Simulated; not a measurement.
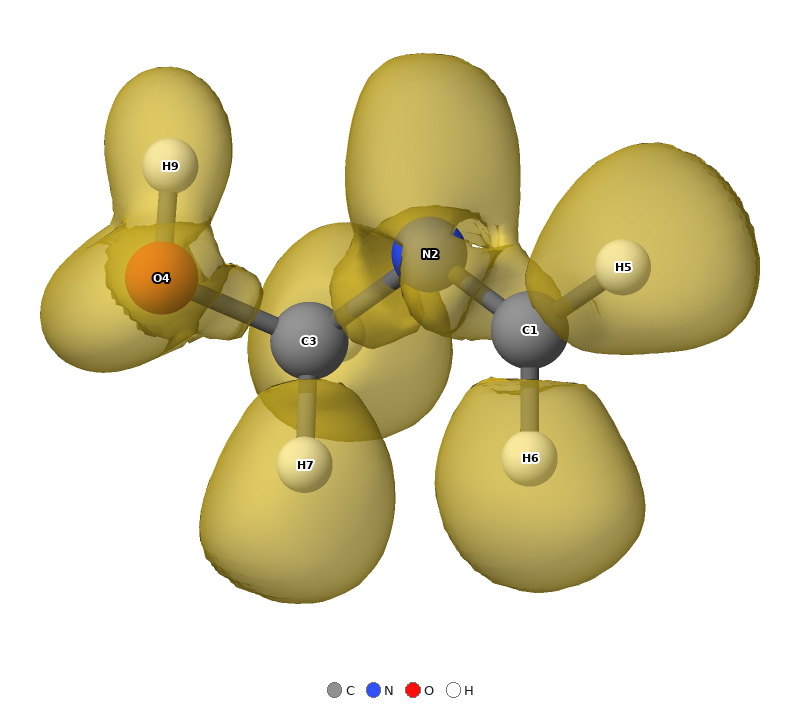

C$_{2}$H$_{5}$NO (SMILES C=NCO). Isosurface of the electron localisation function at 0.75 (yellow), seen at a tilt. Only the valence region is drawn (cores and ρ < 0.01 e/Å³ removed).

Geometry: PBE0-D4/def2-TZVP.

The calculation used RKS PBE0-D4/def2-TZVPP.

Input file:

```
crystal:
  periodic: [false, false, false]
  atoms:
    - {symbol: C, position_ang: [-1.508479, -0.132905, 0.095960]}
    - {symbol: N, position_ang: [-0.379936, -0.601674, -0.198795]}
    - {symbol: C, position_ang: [0.752762, 0.289828, -0.184719]}
    - {symbol: O, position_ang: [1.810819, -0.275199, 0.531015]}
    - {symbol: H, position_ang: [-2.381001, -0.785181, 0.077288]}
    - {symbol: H, position_ang: [-1.670535, 0.916731, 0.376459]}
    - {symbol: H, position_ang: [0.532566, 1.254068, 0.292592]}
    - {symbol: H, position_ang: [1.028214, 0.472022, -1.234122]}
    - {symbol: H, position_ang: [1.903990, -1.183991, 0.227322]}
basis:
  gaussian: {orbitals: def2-TZVPP}
hamiltonian: {xc: pbe0, dispersion: d4}
output: {orbitals: {seedname: orbitals}}
```

Launched as:

```sh
dft run in.yaml --threads 2 --pin off --events-out ev --progress --plain --max-ram 4352MiB
```

Q: Describe the localisation domains.

A: The ELF exceeds this value in four regions around hydrogen nuclei, one region on N in which the atom's valence shell and bonds are merged and one joined region spread over several atoms (H, O), in which their bonds and any lone pairs are merged.

Values along some short contacts:
C–N (1.26 Å): the ELF peaks at about 0.90 between the atoms: a short, multiple covalent bond. C–O (1.40 Å): the ELF peaks at about 0.90 between the atoms; a polar covalent bond.

The PBE0-D4/def2-TZVPP single point behind this (9 atoms in its input) took 2.6 s of wall time on 2 threads of Arm Neoverse V1. The host was shared with other jobs. The program was a development build.
